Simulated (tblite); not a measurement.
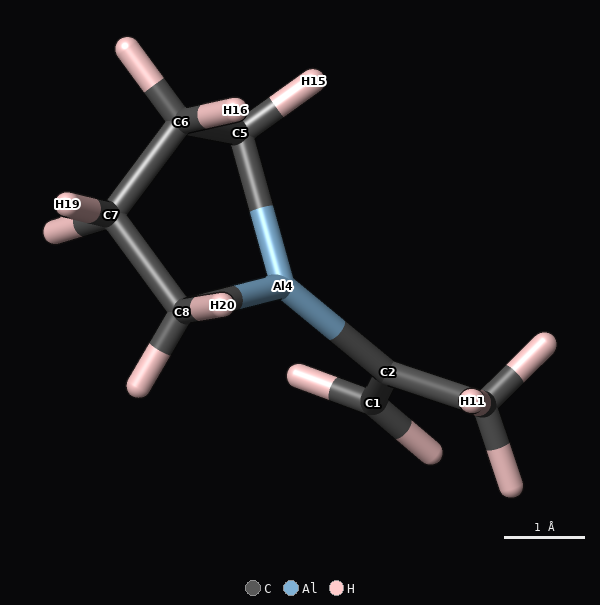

**Figure 1.** The input geometry (stick view, seen at a tilt; atoms are numbered from 1 in the order of the input). Sticks mark near contacts.

C7H13Al: geometry relaxation (part 1 of 3)

- system: C7H13Al, SMILES C=[C](C)[Al]1[CH2]CC[CH2]1
- method: GFN2-xTB geometry optimisation, gas phase (tblite 0.8.0)

It belongs to a series of runs on one base structure; here: H on Al replaced by isopropenyl.

What the program printed
```
step      E/eV     max force
  0    -614.32376    2.770
  1    -614.57152    0.724
  2    -614.65467    0.569
  3    -614.72291    0.524
  4    -614.76012    0.528
  5    -614.78282    0.376
  6    -614.79908    0.285
  7    -614.81343    0.291
  8    -614.82119    0.174
  9    -614.82544    0.146
 10    -614.82820    0.115
 11    -614.83085    0.153
 12    -614.83353    0.130
 13    -614.83588    0.123
 14    -614.83780    0.105
 15    -614.83939    0.079
 16    -614.84077    0.095
 17    -614.84196    0.082
 18    -614.84301    0.077
 19    -614.84411    0.082
 20    -614.84549    0.098
 21    -614.84717    0.106
 22    -614.84881    0.090
 23    -614.84999    0.069
 24    -614.85068    0.048
 25    -614.85113    0.052
 26    -614.85151    0.038
 27    -614.85183    0.037
 28    -614.85213    0.032
 29    -614.85245    0.043
 30    -614.85284    0.056
 31    -614.85332    0.081
 32    -614.85384    0.075
 33    -614.85435    0.048
 34    -614.85481    0.055
 35    -614.85530    0.072
 36    -614.85587    0.101
 37    -614.85652    0.090
 38    -614.85721    0.053
 39    -614.85790    0.058
 40    -614.85866    0.095
 41    -614.85959    0.123
 42    -614.86071    0.101
 43    -614.86188    0.076
 44    -614.86295    0.081
 45    -614.86411    0.113
 46    -614.86549    0.141
 47    -614.86577    0.144
 48    -614.86710    0.094
 49    -614.86788    0.057
 50    -614.86829    0.044
 51    -614.86913    0.058
 52    -614.86957    0.050
 53    -614.86997    0.035
 54    -614.87015    0.026
 55    -614.87034    0.031
 56    -614.87059    0.036
 57    -614.87089    0.038
 58    -614.87118    0.046
 59    -614.87143    0.051
 60    -614.87171    0.061
 61    -614.87202    0.057
 62    -614.87245    0.052
 63    -614.87293    0.044
 64    -614.87322    0.051
 65    -614.87371    0.059
 66    -614.87414    0.053
 67    -614.87454    0.046
 68    -614.87492    0.052
 69    -614.87546    0.068
 70    -614.87616    0.069
 71    -614.87680    0.054
 72    -614.87718    0.050
 73    -614.87751    0.049
 74    -614.87791    0.052
 75    -614.87859    0.066
 76    -614.87915    0.060
 77    -614.87959    0.046
 78    -614.87995    0.041
 79    -614.88038    0.048
 80    -614.88089    0.042
 81    -614.88134    0.044
 82    -614.88166    0.063
 83    -614.88198    0.059
 84    -614.88241    0.048
 85    -614.88342    0.095
 86    -614.88407    0.059
 87    -614.88496    0.064
 88    -614.88573    0.053
 89    -614.88625    0.086
 90    -614.88715    0.053
 91    -614.88792    0.046
 92    -614.88888    0.130
 93    -614.88945    0.144
 94    -614.89054    0.068
 95    -614.89155    0.084
 96    -614.89231    0.089
 97    -614.89327    0.075
 98    -614.89436    0.102
 99    -614.89564    0.096
100    -614.89697    0.067
101    -614.89748    0.064
102    -614.89804    0.041
103    -614.89848    0.085
104    -614.89897    0.039
105    -614.89944    0.049
106    -614.89978    0.061
107    -614.90053    0.068
108    -614.90173    0.079
109    -614.90339    0.085
110    -614.90539    0.103
111    -614.90785    0.107
112    -614.90681    0.339
113    -614.91281    0.170
114    -614.91561    0.143
115    -614.92318    0.258
116    -614.92976    0.123
117    -614.93334    0.179
118    -614.93608    0.133
119    -614.93830    0.105
120    -614.94008    0.092
121    -614.94144    0.073
122    -614.94244    0.068
123    -614.94333    0.071
124    -614.94425    0.061
125    -614.94518    0.069
126    -614.94626    0.062
127    -614.94748    0.088
128    -614.94881    0.062
129    -614.95002    0.084
130    -614.95110    0.063
131    -614.95184    0.049
132    -614.95236    0.064
133    -614.95281    0.045
134    -614.95324    0.034
135    -614.95352    0.031
136    -614.95376    0.024
137    -614.95397    0.024
138    -614.95414    0.024
139    -614.95428    0.020
140    -614.95439    0.021
141    -614.95448    0.020
142    -614.95455    0.023
143    -614.95463    0.020
144    -614.95469    0.016
145    -614.95474    0.016
146    -614.95478    0.014
147    -614.95482    0.013
148    -614.95487    0.016
149    -614.95494    0.020
150    -614.95502    0.019
151    -614.95511    0.023
152    -614.95519    0.021
153    -614.95526    0.019
154    -614.95533    0.020
155    -614.95541    0.018
156    -614.95550    0.022
157    -614.95559    0.023
158    -614.95567    0.027
159    -614.95576    0.022
160    -614.95587    0.037
161    -614.95604    0.047
162    -614.95622    0.040
163    -614.95639    0.029
164    -614.95654    0.029
165    -614.95670    0.030
166    -614.95690    0.036
167    -614.95711    0.031
168    -614.95730    0.031
169    -614.95746    0.029
170    -614.95764    0.024
171    -614.95778    0.021
172    -614.95787    0.016
173    -614.95790    0.014
174    -614.95793    0.011
175    -614.95795    0.009
```

Trajectory as extended XYZ (Å, eV, eV/Å), 23 of the 176 frames kept, from step=0 to step=175
```
21
Properties=species:S:1:pos:R:3:forces:R:3 step=0 energy=-614.32376
C    -2.6718   -0.0319    1.4522    0.1630  -0.0020  -0.1130
C    -2.0901   -0.0488    0.2443   -0.4080  -0.2860   0.5960
C    -2.8954   -0.1027   -1.0023   -0.6520  -0.1250  -0.8370
Al   -0.1722   -0.0225    0.1164    0.8420   0.1950   0.0300
C     1.1722    1.4281    0.4977   -1.2380   0.2130  -1.0670
C     2.3258    0.7691   -0.2494    1.7180   1.9030   1.0490
C     2.4001   -0.6664    0.1059    0.4750  -2.0780  -1.0140
C     1.1815   -1.3666   -0.4951   -1.3170   0.2400   0.4470
H    -1.9939    0.0008    2.3147   -0.7220   0.0600  -0.1160
H    -3.7646   -0.0421    1.5756    0.6210  -0.0410   0.2290
H    -2.3137   -0.5073   -1.8725   -0.4770   0.1820   0.7660
H    -3.1330    0.9467   -1.2399   -0.2420  -0.4030  -0.1770
H    -3.8309   -0.6984   -0.8542    0.6410   0.5710  -0.3220
H     1.3627    1.5674    1.5594    0.2950   0.5090  -0.1180
H     0.8829    2.3642   -0.0513    0.3950  -0.2760   0.9750
H     2.2474    0.9164   -1.3284   -0.1580  -0.1530   0.0520
H     3.3138    1.2402    0.0612   -0.7910  -0.1730  -0.3670
H     2.4689   -0.8805    1.1827    0.0430   0.3680  -0.2930
H     3.2585   -1.1193   -0.4216    0.2810   0.1440   0.5780
H     1.2492   -1.4015   -1.5935    0.2070  -0.5890   0.3740
H     0.9936   -2.3280   -0.0025    0.3250  -0.2590  -0.6710
21
Properties=species:S:1:pos:R:3:forces:R:3 step=8 energy=-614.82119
C    -2.6764   -0.0383    1.4559   -0.0900   0.0160   0.0240
C    -2.1095   -0.0672    0.2477   -0.0730   0.0810   0.0060
C    -2.9321   -0.0919   -1.0183   -0.0660  -0.0160   0.0080
Al   -0.1522   -0.0069    0.1247    0.1380  -0.0470  -0.0320
C     1.1599    1.4512    0.4731   -0.0970   0.0190   0.0480
C     2.3700    0.7997   -0.2283   -0.0200   0.0730   0.0140
C     2.4248   -0.7105    0.0586   -0.0550  -0.0570  -0.0050
C     1.1535   -1.3911   -0.4826   -0.1580  -0.0310  -0.0670
H    -2.0699    0.0105    2.3525   -0.0350  -0.0160  -0.0530
H    -3.7471   -0.0502    1.6175   -0.0500  -0.0260  -0.0100
H    -2.3433   -0.5188   -1.8362   -0.1110   0.0260   0.0720
H    -3.1950    0.9339   -1.2916    0.0120  -0.1090  -0.0170
H    -3.8521   -0.6654   -0.8998    0.0070   0.0440  -0.0070
H     1.3884    1.6491    1.5271    0.0940  -0.0390   0.0120
H     0.9310    2.4327    0.0407    0.1230  -0.0250  -0.0360
H     2.2567    0.9231   -1.3085    0.0530   0.0510  -0.0380
H     3.3061    1.2764    0.0727    0.0540  -0.0280  -0.0130
H     2.4801   -0.8548    1.1398    0.0080  -0.0010   0.0800
H     3.3249   -1.1472   -0.3800    0.0770   0.0410  -0.0270
H     1.2395   -1.5082   -1.5699    0.0430   0.0230  -0.0240
H     1.0337   -2.4091   -0.0956    0.1450   0.0210   0.0660
21
Properties=species:S:1:pos:R:3:forces:R:3 step=16 energy=-614.84077
C    -2.7063   -0.0337    1.4547   -0.0070  -0.0200  -0.0010
C    -2.1294   -0.0438    0.2505   -0.0080   0.0030  -0.0200
C    -2.9578   -0.0911   -1.0118   -0.0190  -0.0060  -0.0130
Al   -0.1539   -0.0084    0.1222    0.0660  -0.0110  -0.0150
C     1.1727    1.4520    0.4767   -0.0310   0.0070   0.0140
C     2.3770    0.8021   -0.2288    0.0250   0.0390  -0.0210
C     2.4237   -0.7062    0.0519    0.0330  -0.0200   0.0080
C     1.1596   -1.4004   -0.4897   -0.0550   0.0240  -0.0030
H    -2.1013    0.0104    2.3503   -0.0300   0.0200   0.0230
H    -3.7777   -0.0671    1.6130   -0.0110  -0.0100  -0.0340
H    -2.3768   -0.5372   -1.8213   -0.0350  -0.0240   0.0040
H    -3.2145    0.9258   -1.3130   -0.0080  -0.0180  -0.0050
H    -3.8806   -0.6566   -0.8854   -0.0080   0.0310   0.0430
H     1.4256    1.6394    1.5278   -0.0150  -0.0370   0.0150
H     0.9812    2.4397    0.0434   -0.0220   0.0040   0.0130
H     2.2770    0.9456   -1.3074    0.0080  -0.0140  -0.0660
H     3.3186    1.2635    0.0771    0.0620   0.0200   0.0320
H     2.4740   -0.8521    1.1343    0.0160   0.0120   0.0600
H     3.3334   -1.1281   -0.3796    0.0650  -0.0530  -0.0450
H     1.2529   -1.5189   -1.5775   -0.0050   0.0170   0.0190
H     1.0937   -2.4180   -0.0878   -0.0230   0.0340  -0.0070
21
Properties=species:S:1:pos:R:3:forces:R:3 step=24 energy=-614.85068
C    -2.7274   -0.0383    1.4433    0.0030   0.0240   0.0150
C    -2.1338   -0.0292    0.2467   -0.0370  -0.0180  -0.0200
C    -2.9826   -0.0952   -1.0025   -0.0250  -0.0060  -0.0400
Al   -0.1497    0.0014    0.1146    0.0120   0.0060  -0.0120
C     1.1938    1.4459    0.4714   -0.0270   0.0000   0.0090
C     2.4067    0.8073   -0.2351   -0.0150   0.0170   0.0040
C     2.4476   -0.7021    0.0472   -0.0150  -0.0050   0.0050
C     1.1728   -1.3858   -0.4861   -0.0440   0.0010   0.0020
H    -2.1535    0.0256    2.3566    0.0310  -0.0020   0.0190
H    -3.8024   -0.0917    1.5723    0.0010  -0.0080  -0.0170
H    -2.4360   -0.5797   -1.8122    0.0050  -0.0450   0.0000
H    -3.2299    0.9139   -1.3346    0.0350   0.0250   0.0110
H    -3.9164   -0.6303   -0.8330   -0.0040  -0.0050   0.0180
H     1.4349    1.5987    1.5315    0.0080   0.0080  -0.0060
H     0.9963    2.4441    0.0659    0.0420  -0.0030   0.0100
H     2.3138    0.9511   -1.3154    0.0080   0.0100  -0.0100
H     3.3476    1.2663    0.0828   -0.0040   0.0130   0.0000
H     2.4983   -0.8380    1.1318    0.0320  -0.0270   0.0140
H     3.3499   -1.1414   -0.3883    0.0090   0.0180  -0.0020
H     1.2577   -1.5039   -1.5746    0.0070   0.0010   0.0130
H     1.1034   -2.4016   -0.0827   -0.0200  -0.0030  -0.0140
21
Properties=species:S:1:pos:R:3:forces:R:3 step=32 energy=-614.85384
C    -2.7294   -0.0364    1.4372    0.0010  -0.0100   0.0250
C    -2.1371   -0.0341    0.2405   -0.0230  -0.0110  -0.0050
C    -2.9926   -0.1051   -1.0023   -0.0160  -0.0080  -0.0390
Al   -0.1546    0.0128    0.1060    0.0720   0.0190   0.0100
C     1.1970    1.4499    0.4726   -0.0060   0.0110   0.0040
C     2.4095    0.8084   -0.2323   -0.0050   0.0160   0.0240
C     2.4518   -0.7023    0.0493   -0.0130   0.0000  -0.0210
C     1.1702   -1.3784   -0.4808   -0.0130  -0.0040  -0.0200
H    -2.1571    0.0321    2.3509    0.0300   0.0050   0.0270
H    -3.8042   -0.0990    1.5609   -0.0070   0.0040   0.0120
H    -2.4646   -0.6210   -1.8048    0.0100  -0.0200  -0.0090
H    -3.2095    0.9079   -1.3444    0.0060  -0.0100  -0.0350
H    -3.9382   -0.6141   -0.8163   -0.0060   0.0240   0.0080
H     1.4390    1.5879    1.5351   -0.0180   0.0010  -0.0090
H     1.0243    2.4567    0.0772   -0.0030  -0.0090   0.0130
H     2.3227    0.9553   -1.3141   -0.0050  -0.0160   0.0340
H     3.3468    1.2727    0.0900    0.0070  -0.0210  -0.0060
H     2.5203   -0.8493    1.1324   -0.0070   0.0110  -0.0240
H     3.3509   -1.1342   -0.4010   -0.0090  -0.0120   0.0000
H     1.2597   -1.4953   -1.5687   -0.0090   0.0130  -0.0170
H     1.0862   -2.3974   -0.0877    0.0150   0.0160   0.0280
21
Properties=species:S:1:pos:R:3:forces:R:3 step=40 energy=-614.85866
C    -2.7197   -0.0393    1.4339   -0.0100   0.0040  -0.0020
C    -2.1413   -0.0460    0.2297   -0.0160   0.0490  -0.0160
C    -3.0021   -0.1261   -1.0101   -0.0200   0.0020  -0.0170
Al   -0.1588    0.0359    0.1008    0.0920   0.0210  -0.0070
C     1.2029    1.4636    0.4852    0.0070  -0.0150   0.0020
C     2.4136    0.8122   -0.2175   -0.0060   0.0220  -0.0030
C     2.4496   -0.7015    0.0413    0.0030   0.0110  -0.0010
C     1.1594   -1.3615   -0.4859    0.0170  -0.0010   0.0160
H    -2.1379    0.0424    2.3420    0.0190  -0.0070  -0.0190
H    -3.7929   -0.1038    1.5715   -0.0060  -0.0050   0.0080
H    -2.5071   -0.7080   -1.7900   -0.0100  -0.0120   0.0520
H    -3.1606    0.8801   -1.4039    0.0260  -0.0240  -0.0010
H    -3.9774   -0.5657   -0.7987    0.0180   0.0050  -0.0060
H     1.4283    1.5823    1.5545    0.0150  -0.0110  -0.0230
H     1.0594    2.4810    0.1025   -0.0310  -0.0540   0.0170
H     2.3233    0.9602   -1.2981    0.0150   0.0460   0.0060
H     3.3573    1.2642    0.1051   -0.0270  -0.0010  -0.0070
H     2.5360   -0.8666    1.1197   -0.0350  -0.0010  -0.0010
H     3.3405   -1.1307   -0.4286   -0.0130   0.0000   0.0060
H     1.2472   -1.4813   -1.5745   -0.0180  -0.0180   0.0310
H     1.0714   -2.3746   -0.0793   -0.0190  -0.0100  -0.0360
21
Properties=species:S:1:pos:R:3:forces:R:3 step=48 energy=-614.86710
C    -2.6943   -0.0324    1.4198    0.0190   0.0090   0.0030
C    -2.1451   -0.0174    0.2016   -0.0220  -0.0270   0.0010
C    -3.0168   -0.1571   -1.0230   -0.0130  -0.0120  -0.0230
Al   -0.1586    0.0783    0.0918   -0.0270  -0.0580   0.0130
C     1.2182    1.4710    0.5215    0.0000  -0.0060  -0.0040
C     2.4249    0.8278   -0.1964   -0.0260   0.0150  -0.0180
C     2.4387   -0.6967    0.0190    0.0020   0.0290   0.0150
C     1.1326   -1.3389   -0.4957    0.0560   0.0290  -0.0130
H    -2.0761    0.0596    2.3043   -0.0490   0.0310   0.0000
H    -3.7617   -0.1264    1.5963    0.0740  -0.0070  -0.0210
H    -2.5954   -0.9039   -1.7020   -0.0200   0.0740   0.0550
H    -3.0476    0.7963   -1.5563   -0.0020  -0.0750   0.0010
H    -4.0376   -0.4499   -0.7672    0.0630   0.0420  -0.0060
H     1.4403    1.5581    1.5936    0.0190   0.0120  -0.0060
H     1.0720    2.4961    0.1628    0.0190  -0.0170   0.0260
H     2.3424    1.0245   -1.2696   -0.0030  -0.0370  -0.0250
H     3.3751    1.2592    0.1401   -0.0710  -0.0470   0.0240
H     2.5280   -0.8847    1.0932    0.0150  -0.0010   0.0000
H     3.3204   -1.1278   -0.4683   -0.0460   0.0200   0.0230
H     1.2039   -1.4695   -1.5829    0.0070  -0.0110  -0.0110
H     1.0278   -2.3490   -0.0830    0.0060   0.0360  -0.0330
```

Run time: the GFN2-xTB geometry optimisation behind this (21 atoms in its input) needed 2.5 s of wall time on one thread of Arm Neoverse N1, with a peak memory of 0.18 GiB. The host was shared, so the time is rough.
